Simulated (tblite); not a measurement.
## Geometry relaxation, with input and output: C$_{4}$H$_{13}$NSi (part 1 of 2)

System: C$_{4}$H$_{13}$NSi.
Method: GFN2-xTB geometry optimisation, gas phase (tblite 0.8.0).

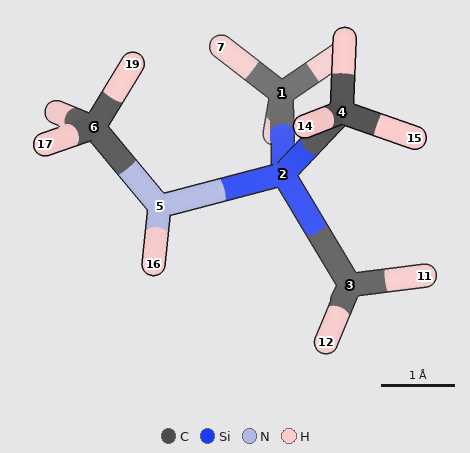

The input geometry (stick view, seen at a tilt; atoms are numbered from 1 in the order of the input). Bond lengths as drawn: C–H 1.02 to 1.07 Å, C–N 1.43 Å, C–Si 1.83 to 1.84 Å, H–N 1.05 Å and N–Si 1.83 Å.

**The input**
```
{"job": {"kind": "relax", "xc": "GFN2-xTB", "basis": "xTB"}, "charge": 0, "multiplicity": 1}
C      2.175108    -0.170682    -0.832300
Si     0.454628    -0.455327    -0.275748
C     -0.185775    -1.988703    -1.064253
C      0.423019    -0.615818     1.546214
N     -0.605154     0.949358    -0.769535
C     -0.154905     2.249417    -0.378664
H      2.391348     0.860529    -0.737767
H      2.835039    -0.689590    -0.231889
H      2.269184    -0.440610    -1.814968
H      0.264245    -2.126254    -1.993547
H      0.051214    -2.830105    -0.463327
H     -1.214317    -1.946379    -1.145702
H      1.299933    -0.252451     1.938909
H     -0.403612    -0.120517     1.945521
H      0.344294    -1.650540     1.823122
H     -1.638502     0.782158    -0.687549
H     -0.962661     2.858458    -0.168437
H      0.429559     2.671504    -1.153982
H      0.475499     2.180367     0.471008
```

The first line tells a small driver script what to run in tblite; the rest is the geometry in Å.

Launched with:
```bash
OMP_NUM_THREADS=1 python <driver script> task.json out
```

**Output**
```
step      E/eV     max force
  0    -538.81854    3.436
  1    -539.38183    1.400
  2    -539.49267    0.765
  3    -539.52705    0.438
  4    -539.58477    0.371
  5    -539.61061    0.483
  6    -539.64199    0.418
  7    -539.65996    0.257
  8    -539.66795    0.144
  9    -539.67087    0.111
 10    -539.67343    0.119
 11    -539.67700    0.167
 12    -539.68128    0.158
 13    -539.68548    0.151
 14    -539.68949    0.164
 15    -539.69403    0.193
 16    -539.69928    0.186
 17    -539.70432    0.151
 18    -539.70779    0.102
 19    -539.70981    0.089
 20    -539.71145    0.102
 21    -539.71342    0.109
 22    -539.71606    0.117
 23    -539.71954    0.134
 24    -539.72414    0.182
 25    -539.72891    0.337
 26    -539.73464    0.367
 27    -539.74237    0.266
 28    -539.75115    0.352
 29    -539.75402    0.568
 30    -539.75839    0.294
 31    -539.76330    0.178
 32    -539.76743    0.144
 33    -539.77093    0.124
 34    -539.77358    0.372
 35    -539.76737    0.589
 36    -539.77864    0.187
 37    -539.78096    0.155
 38    -539.78581    0.116
 39    -539.78666    0.111
 40    -539.78949    0.106
 41    -539.79039    0.097
 42    -539.79140    0.077
 43    -539.79199    0.082
 44    -539.79276    0.084
 45    -539.79355    0.071
 46    -539.79430    0.063
 47    -539.79482    0.079
 48    -539.79526    0.082
 49    -539.79583    0.076
 50    -539.79661    0.097
 51    -539.79744    0.075
 52    -539.79813    0.068
 53    -539.79880    0.068
 54    -539.79978    0.109
 55    -539.80133    0.153
 56    -539.80320    0.137
 57    -539.80479    0.118
 58    -539.80592    0.101
 59    -539.80689    0.089
 60    -539.80802    0.109
 61    -539.80908    0.077
 62    -539.80983    0.059
 63    -539.81043    0.071
 64    -539.81121    0.108
 65    -539.81220    0.121
 66    -539.81344    0.084
 67    -539.81472    0.080
 68    -539.81602    0.095
 69    -539.81747    0.125
 70    -539.81940    0.116
 71    -539.82093    0.177
 72    -539.82221    0.139
 73    -539.82299    0.132
 74    -539.82436    0.161
 75    -539.82565    0.091
 76    -539.82689    0.071
 77    -539.82733    0.058
 78    -539.82790    0.042
 79    -539.82816    0.031
 80    -539.82830    0.028
 81    -539.82848    0.030
 82    -539.82862    0.026
 83    -539.82873    0.028
 84    -539.82880    0.030
 85    -539.82888    0.024
 86    -539.82897    0.023
 87    -539.82907    0.023
 88    -539.82916    0.029
 89    -539.82925    0.039
 90    -539.82940    0.043
 91    -539.82964    0.046
 92    -539.82992    0.040
 93    -539.83015    0.028
 94    -539.83029    0.030
 95    -539.83039    0.027
 96    -539.83051    0.022
 97    -539.83063    0.019
 98    -539.83073    0.021
 99    -539.83080    0.020
100    -539.83085    0.019
101    -539.83091    0.019
102    -539.83096    0.016
103    -539.83099    0.013
104    -539.83102    0.012
105    -539.83105    0.013
106    -539.83110    0.015
107    -539.83116    0.023
108    -539.83122    0.018
109    -539.83126    0.016
110    -539.83130    0.019
111    -539.83136    0.021
112    -539.83149    0.029
113    -539.83167    0.034
114    -539.83184    0.027
115    -539.83198    0.021
116    -539.83207    0.020
117    -539.83214    0.022
118    -539.83220    0.021
119    -539.83226    0.027
120    -539.83231    0.021
121    -539.83237    0.012
122    -539.83239    0.010
123    -539.83241    0.009
124    -539.83241    0.008
```

**Trajectory as extended XYZ (Å, eV, eV/Å), 26 frames, from step=0 to step=124**
```
19
Properties=species:S:1:pos:R:3:forces:R:3 step=0 energy=-538.81854
C     2.1751   -0.1707   -0.8323   -0.4570   1.2180   0.5830
Si    0.4546   -0.4553   -0.2757   -2.3570   2.1490  -1.2770
C    -0.1858   -1.9887   -1.0643    0.5310  -0.2240   0.6070
C     0.4230   -0.6158    1.5462   -0.5960  -1.4090   0.1770
N    -0.6052    0.9494   -0.7695   -0.3920  -2.6730   0.0540
C    -0.1549    2.2494   -0.3787    0.3910  -0.9330  -0.1260
H     2.3913    0.8605   -0.7378    0.4330   1.0310  -0.0090
H     2.8350   -0.6896   -0.2319    1.4690  -1.0990   1.0120
H     2.2692   -0.4406   -1.8150    0.5200  -0.6180  -2.3160
H     0.2642   -2.1263   -1.9935    0.4240  -0.2940  -1.5250
H     0.0512   -2.8301   -0.4633    0.2240  -0.7740   0.4880
H    -1.2143   -1.9464   -1.1457   -1.9730  -0.0570  -0.4120
H     1.2999   -0.2525    1.9389    1.7920   0.8900   1.2010
H    -0.4036   -0.1205    1.9455   -1.1220   0.7880   0.8210
H     0.3443   -1.6505    1.8231   -0.0330  -0.4540   0.2970
H    -1.6385    0.7822   -0.6875    1.5220   0.3880  -0.0740
H    -0.9627    2.8585   -0.1684   -1.5410   1.3900   0.4220
H     0.4296    2.6715   -1.1540    0.5640   0.5570  -1.0250
H     0.4755    2.1804    0.4710    0.6010   0.1230   1.1040
19
Properties=species:S:1:pos:R:3:forces:R:3 step=5 energy=-539.61061
C     2.1953   -0.1293   -0.8466   -0.0920  -0.0250  -0.0060
Si    0.3938   -0.4228   -0.3015    0.0970   0.0780   0.0250
C    -0.2184   -2.0304   -1.0869    0.0190   0.1710   0.0570
C     0.4143   -0.6317    1.5994   -0.0020  -0.0050  -0.0870
N    -0.6005    0.9254   -0.7795    0.2590  -0.3930   0.1080
C    -0.1544    2.2473   -0.3774   -0.0390   0.0220  -0.0280
H     2.4521    0.9249   -0.7515    0.1230  -0.2200  -0.1000
H     2.8746   -0.7158   -0.2233   -0.0690   0.1870  -0.2020
H     2.3231   -0.4446   -1.8820    0.1500   0.1890   0.1570
H     0.2495   -2.1583   -2.0594   -0.2480  -0.1520   0.0780
H     0.0609   -2.8667   -0.4466   -0.1710   0.0700  -0.2610
H    -1.2976   -1.9907   -1.1929    0.0820  -0.2930  -0.1210
H     1.3373   -0.2256    2.0144   -0.2430  -0.1070   0.1250
H    -0.4351   -0.0982    2.0249    0.1830  -0.1500   0.1810
H     0.3415   -1.6869    1.8642    0.0240   0.2610   0.1620
H    -1.5971    0.7985   -0.7027    0.0060   0.0820  -0.0680
H    -1.0009    2.8948   -0.1636    0.0100   0.0600  -0.0290
H     0.4294    2.6789   -1.1938   -0.0170   0.0900   0.0580
H     0.4805    2.1960    0.5118   -0.0710   0.1340  -0.0480
19
Properties=species:S:1:pos:R:3:forces:R:3 step=10 energy=-539.67343
C     2.1976   -0.1200   -0.8572    0.0780  -0.0210  -0.0100
Si    0.4033   -0.4304   -0.2930    0.0520  -0.0730   0.0400
C    -0.2372   -2.0262   -1.0972   -0.0290  -0.0740  -0.0320
C     0.4128   -0.6307    1.6146    0.0170  -0.0330   0.1010
N    -0.5784    0.9144   -0.7633    0.0030   0.0410   0.0300
C    -0.1593    2.2509   -0.3820    0.0390   0.1110   0.0210
H     2.4903    0.9211   -0.7694   -0.0590   0.0110   0.0320
H     2.8828   -0.7004   -0.2465    0.0430  -0.0110  -0.0010
H     2.3614   -0.4157   -1.8883   -0.0510   0.0170  -0.0280
H     0.2061   -2.1893   -2.0726    0.0040   0.0490  -0.0360
H     0.0371   -2.8735   -0.4783   -0.0190  -0.0360  -0.0050
H    -1.3128   -2.0489   -1.2240   -0.0450   0.0550   0.0430
H     1.3181   -0.2313    2.0612    0.0390   0.0100   0.0010
H    -0.4221   -0.1132    2.0791   -0.0330   0.0010  -0.0340
H     0.3444   -1.6727    1.9080    0.0140  -0.0420   0.0350
H    -1.5785    0.8079   -0.7275   -0.0150  -0.0470  -0.0940
H    -1.0076    2.9008   -0.1752   -0.0450  -0.0530  -0.0620
H     0.4227    2.6942   -1.1933    0.0020   0.0270   0.0050
H     0.4672    2.2277    0.5119    0.0050   0.0700  -0.0070
19
Properties=species:S:1:pos:R:3:forces:R:3 step=15 energy=-539.69403
C     2.2133   -0.1303   -0.8588   -0.1150   0.0240   0.0520
Si    0.4227   -0.4555   -0.2697   -0.0700   0.0150   0.0000
C    -0.2533   -2.0358   -1.1053    0.0100   0.0760   0.0690
C     0.4221   -0.6479    1.6475    0.0090  -0.0160  -0.1050
N    -0.5503    0.9093   -0.7204    0.0980  -0.0110  -0.0160
C    -0.1584    2.2716   -0.3850   -0.0670  -0.1320  -0.0220
H     2.4722    0.9181   -0.7576    0.0000   0.0290   0.0460
H     2.9210   -0.6993   -0.2629    0.0280  -0.0220  -0.0930
H     2.3512   -0.3908   -1.9040    0.0070  -0.0540   0.0520
H     0.1791   -2.1772   -2.0917   -0.0550   0.0350   0.0530
H     0.0088   -2.9023   -0.5072    0.0390  -0.0150  -0.0240
H    -1.3334   -2.0432   -1.2111    0.0250   0.1000   0.0020
H     1.3253   -0.2326    2.0866   -0.0360  -0.0060   0.0250
H    -0.4270   -0.1265    2.0839    0.0520  -0.0210   0.0010
H     0.3563   -1.6859    1.9571    0.0280  -0.0110   0.0130
H    -1.5501    0.7921   -0.7983    0.1810   0.0450  -0.0510
H    -1.0402    2.8851   -0.2142    0.0290   0.0440   0.0260
H     0.4247    2.7248   -1.1937   -0.0820  -0.0950  -0.0420
H     0.4641    2.2913    0.5118   -0.0800   0.0140   0.0140
19
Properties=species:S:1:pos:R:3:forces:R:3 step=20 energy=-539.71145
C     2.2116   -0.1362   -0.8487    0.0610   0.0070  -0.0200
Si    0.4355   -0.4766   -0.2447    0.0860   0.0280   0.0170
C    -0.2643   -2.0300   -1.0952   -0.0090   0.0180  -0.0110
C     0.4340   -0.6703    1.6618    0.0000   0.0090   0.0650
N    -0.5083    0.9005   -0.6924   -0.0610  -0.0270  -0.0280
C    -0.1661    2.2749   -0.3894    0.0140   0.0420  -0.0060
H     2.4474    0.9171   -0.7304    0.0450  -0.0280   0.0020
H     2.9568   -0.7040   -0.2998   -0.0340  -0.0060   0.0260
H     2.3316   -0.3818   -1.8999   -0.0210   0.0310   0.0020
H     0.1450   -2.1477   -2.0927   -0.0100   0.0340  -0.0170
H    -0.0067   -2.9253   -0.5376   -0.0120   0.0520   0.0140
H    -1.3439   -2.0008   -1.1892   -0.0270   0.0120   0.0390
H     1.3245   -0.2361    2.1065    0.0180  -0.0040   0.0090
H    -0.4201   -0.1453    2.0804   -0.0170  -0.0260   0.0580
H     0.3760   -1.7013    1.9958    0.0160  -0.0110  -0.0420
H    -1.4875    0.7831   -0.8824   -0.0380  -0.0320  -0.0890
H    -1.0624    2.8750   -0.2424   -0.0230  -0.0170   0.0200
H     0.4051    2.7233   -1.2073    0.0140  -0.0190  -0.0560
H     0.4398    2.3465    0.5145   -0.0020  -0.0620   0.0170
19
Properties=species:S:1:pos:R:3:forces:R:3 step=25 energy=-539.72891
C     2.2390   -0.1385   -0.8412   -0.1090  -0.0110   0.0690
Si    0.4748   -0.4737   -0.2003   -0.2130  -0.0870  -0.0300
C    -0.2856   -1.9863   -1.0820   -0.0330  -0.0320   0.0000
C     0.4529   -0.6903    1.7101    0.0220   0.0210  -0.1080
N    -0.4905    0.8806   -0.6642   -0.3360   0.0010  -0.0140
C    -0.1817    2.2729   -0.4105   -0.1030  -0.1350   0.0130
H     2.4707    0.9101   -0.6922    0.1190   0.0270  -0.0200
H     2.9933   -0.7247   -0.3284    0.0290  -0.0240  -0.0450
H     2.2998   -0.3459   -1.9057    0.0930   0.0090   0.0450
H     0.0761   -2.0806   -2.1014   -0.0010   0.0640   0.0200
H    -0.0391   -2.9122   -0.5741    0.0590   0.0250   0.0580
H    -1.3690   -1.9330   -1.1271    0.0110   0.0580   0.0290
H     1.3363   -0.2449    2.1580   -0.0190  -0.0030   0.0540
H    -0.4185   -0.1980    2.1361    0.0550  -0.0280  -0.0020
H     0.4199   -1.7319    2.0179    0.0270   0.0360  -0.0490
H    -1.4046    0.7466   -1.0783    0.3120   0.0280   0.0610
H    -1.0978    2.8461   -0.2665   -0.0160   0.0280  -0.0910
H     0.3768    2.6997   -1.2552   -0.0190   0.0600   0.2160
H     0.3951    2.3687    0.5121    0.1230  -0.0380  -0.2040
19
Properties=species:S:1:pos:R:3:forces:R:3 step=30 energy=-539.75839
C     2.2434   -0.1368   -0.8238    0.0430   0.0120  -0.0150
Si    0.4709   -0.4636   -0.1815    0.0750   0.0670  -0.0300
C    -0.3013   -1.9540   -1.0694   -0.0140   0.0050   0.0310
C     0.4684   -0.6926    1.7219   -0.0070  -0.0270   0.0120
N    -0.5274    0.8620   -0.6437   -0.2920  -0.0170  -0.0300
C    -0.2121    2.2492   -0.4236    0.0130   0.0540   0.0020
H     2.5237    0.9024   -0.6712   -0.0270  -0.0310   0.0490
H     3.0014   -0.7487   -0.3437   -0.0520  -0.0290  -0.0020
H     2.2959   -0.3227   -1.8939    0.0360  -0.0190   0.0280
H     0.0363   -2.0180   -2.0991   -0.0390  -0.0290   0.0350
H    -0.0403   -2.8807   -0.5733    0.0070  -0.0500  -0.0290
H    -1.3832   -1.8737   -1.0738   -0.0030  -0.0700  -0.0210
H     1.3420   -0.2514    2.1925    0.0130   0.0250  -0.0320
H    -0.4080   -0.2397    2.1779    0.0070   0.0190  -0.0610
H     0.4565   -1.7441    1.9932    0.0310  -0.0130  -0.0160
H    -1.3494    0.7206   -1.2153    0.2470   0.0530   0.0620
H    -1.1204    2.8346   -0.2848   -0.0320   0.0370   0.0220
H     0.3557    2.6842   -1.2538   -0.0270   0.0070  -0.0700
H     0.3962    2.3380    0.4724    0.0220   0.0060   0.0650
19
Properties=species:S:1:pos:R:3:forces:R:3 step=35 energy=-539.76737
C     2.2584   -0.1416   -0.8084    0.0170  -0.0290  -0.0500
Si    0.4842   -0.4494   -0.1609   -0.0660  -0.0730  -0.0050
C    -0.3243   -1.9275   -1.0404   -0.0460  -0.0880  -0.1290
C     0.4955   -0.7105    1.7335   -0.0040   0.0520   0.0410
N    -0.5872    0.8541   -0.5725   -0.2190  -0.0040  -0.5470
C    -0.2471    2.2502   -0.4306    0.0040   0.1050   0.0780
H     2.5491    0.8876   -0.6109    0.0440  -0.0620  -0.0160
H     3.0108   -0.7904   -0.3713   -0.0540   0.0060   0.1040
H     2.3033   -0.2986   -1.8829   -0.0020   0.0790  -0.0260
H    -0.0402   -1.9629   -2.0856    0.0660   0.0040  -0.0920
H    -0.0542   -2.8850   -0.6099    0.0140   0.0540   0.0850
H    -1.4055   -1.8417   -1.0176   -0.0230  -0.0550   0.1010
H     1.3505   -0.2484    2.2185    0.0280   0.0260  -0.0640
H    -0.3948   -0.2815    2.1827   -0.0290  -0.0270  -0.0060
H     0.5164   -1.7667    1.9922   -0.0080   0.0650  -0.0640
H    -1.1867    0.7136   -1.3911    0.3210   0.0410   0.4800
H    -1.1614    2.8406   -0.3048    0.1140  -0.0140   0.0470
H     0.3051    2.6648   -1.2904   -0.0700  -0.1590   0.1220
H     0.3762    2.3582    0.4573   -0.0870   0.0780  -0.0580
19
Properties=species:S:1:pos:R:3:forces:R:3 step=40 energy=-539.78949
C     2.2507   -0.1461   -0.8168   -0.0170  -0.0030   0.0190
Si    0.4687   -0.4497   -0.1853   -0.0220  -0.0360   0.0010
C    -0.3210   -1.9495   -1.0578    0.0310   0.0240   0.0280
C     0.4879   -0.6912    1.7114   -0.0060  -0.0040  -0.0350
N    -0.5920    0.8669   -0.5643    0.0070  -0.0210   0.0070
C    -0.2424    2.2589   -0.4108    0.0070  -0.0270   0.0100
H     2.5543    0.8777   -0.6198   -0.0060   0.0260   0.0320
H     2.9766   -0.7932   -0.3366    0.0130  -0.0520  -0.0060
H     2.3262   -0.2999   -1.8891    0.0060  -0.0270  -0.0140
H    -0.0139   -1.9984   -2.0988   -0.0560  -0.0410   0.0350
H    -0.0332   -2.8820   -0.5836    0.0350   0.0310  -0.0290
H    -1.4052   -1.8935   -1.0269    0.0450   0.0000  -0.0170
H     1.3527   -0.2328    2.1816   -0.0140   0.0280  -0.0240
H    -0.4019   -0.2635    2.1626    0.0110   0.0080   0.0090
H     0.5053   -1.7465    1.9659    0.0160   0.0040   0.0080
H    -1.2146    0.7297   -1.3436   -0.0760   0.0290  -0.0670
H    -1.1401    2.8641   -0.2750   -0.0380   0.0010   0.0200
H     0.3049    2.6487   -1.2752    0.0440   0.0400  -0.0190
H     0.3851    2.3652    0.4690    0.0200   0.0210   0.0420
19
Properties=species:S:1:pos:R:3:forces:R:3 step=45 energy=-539.79355
C     2.2471   -0.1503   -0.8157    0.0040  -0.0160   0.0020
Si    0.4580   -0.4478   -0.1994    0.0270   0.0650  -0.0130
C    -0.3126   -1.9560   -1.0593   -0.0100  -0.0250  -0.0170
C     0.4831   -0.6825    1.6952    0.0060   0.0070   0.0120
N    -0.6041    0.8711   -0.5653    0.0070   0.0260  -0.0270
C    -0.2393    2.2596   -0.4005   -0.0060   0.0190  -0.0060
H     2.5540    0.8734   -0.6131   -0.0040  -0.0530   0.0100
H     2.9595   -0.8082   -0.3254   -0.0090   0.0170  -0.0260
H     2.3371   -0.3091   -1.8876   -0.0040   0.0050   0.0320
H    -0.0153   -2.0236   -2.0994    0.0180   0.0050  -0.0480
H    -0.0076   -2.8751   -0.5746    0.0150  -0.0420   0.0130
H    -1.3952   -1.9132   -1.0310   -0.0390  -0.0140   0.0320
H     1.3495   -0.2162    2.1539    0.0040   0.0100  -0.0020
H    -0.4017   -0.2536    2.1544   -0.0090  -0.0050  -0.0020
H     0.5072   -1.7367    1.9532    0.0180   0.0060   0.0250
H    -1.2426    0.7484   -1.3374    0.0180   0.0350   0.0120
H    -1.1346    2.8691   -0.2564    0.0190  -0.0070  -0.0140
H     0.3133    2.6506   -1.2639   -0.0220   0.0230   0.0280
H     0.3925    2.3649    0.4795   -0.0310  -0.0560  -0.0130
19
Properties=species:S:1:pos:R:3:forces:R:3 step=50 energy=-539.79661
C     2.2445   -0.1593   -0.8126    0.0090  -0.0030  -0.0070
Si    0.4500   -0.4399   -0.2117   -0.0450  -0.0860   0.0090
C    -0.3106   -1.9647   -1.0630   -0.0040   0.0020   0.0090
C     0.4835   -0.6732    1.6859    0.0000   0.0100   0.0030
N    -0.6132    0.8803   -0.5734    0.0120  -0.0170  -0.0590
C    -0.2422    2.2644   -0.3941   -0.0010  -0.0040   0.0040
H     2.5607    0.8567   -0.5974    0.0130   0.0310   0.0060
H     2.9484   -0.8249   -0.3246    0.0060  -0.0420   0.0270
H     2.3459   -0.3115   -1.8824   -0.0180   0.0120  -0.0420
H    -0.0224   -2.0373   -2.1082   -0.0220   0.0230   0.0500
H     0.0141   -2.8769   -0.5722   -0.0120   0.0300  -0.0310
H    -1.3952   -1.9356   -1.0180    0.0400  -0.0230   0.0020
H     1.3488   -0.1970    2.1371   -0.0040   0.0230   0.0010
H    -0.4028   -0.2526    2.1505   -0.0020   0.0000  -0.0090
H     0.5221   -1.7254    1.9526    0.0080   0.0180  -0.0140
H    -1.2479    0.7751   -1.3507    0.0130  -0.0290  -0.0010
H    -1.1333    2.8767   -0.2466   -0.0210   0.0140   0.0220
H     0.3104    2.6641   -1.2520    0.0240   0.0220   0.0100
H     0.3872    2.3459    0.4879    0.0040   0.0190   0.0210
19
Properties=species:S:1:pos:R:3:forces:R:3 step=55 energy=-539.80133
C     2.2454   -0.1784   -0.8068   -0.0290   0.0090   0.0050
Si    0.4386   -0.4459   -0.2187    0.0770   0.1320  -0.0100
C    -0.3155   -1.9720   -1.0597   -0.0080  -0.0030   0.0140
C     0.4885   -0.6585    1.6813   -0.0110   0.0150  -0.0170
N    -0.6058    0.8841   -0.6132    0.0270   0.0220   0.0250
C    -0.2512    2.2685   -0.3865    0.0110  -0.0090  -0.0030
H     2.5735    0.8301   -0.5628   -0.0010  -0.0550  -0.0150
H     2.9381   -0.8683   -0.3295   -0.0550   0.0300  -0.0590
H     2.3418   -0.3002   -1.8836    0.0170   0.0000   0.0560
H    -0.0565   -2.0291   -2.1101    0.0000   0.0250  -0.0530
H     0.0399   -2.8803   -0.5901    0.0340  -0.0550   0.0260
H    -1.3952   -1.9675   -0.9822   -0.0800  -0.0080  -0.0010
H     1.3442   -0.1538    2.1206   -0.0250   0.0250  -0.0090
H    -0.4061   -0.2607    2.1485   -0.0150   0.0120   0.0060
H     0.5605   -1.7062    1.9572    0.0030   0.0020  -0.0130
H    -1.2243    0.7930   -1.4064    0.0530  -0.0370   0.0410
H    -1.1444    2.8804   -0.2309   -0.0010  -0.0910  -0.0080
H     0.3097    2.6962   -1.2263    0.0150   0.0040   0.0310
H     0.3668    2.3335    0.5063   -0.0100  -0.0170  -0.0160
```

Timing: the GFN2-xTB geometry optimisation behind this (19 atoms in its input) took 2.9 s of wall time on one thread of Arm Neoverse V1. The host was shared, so the time is rough.
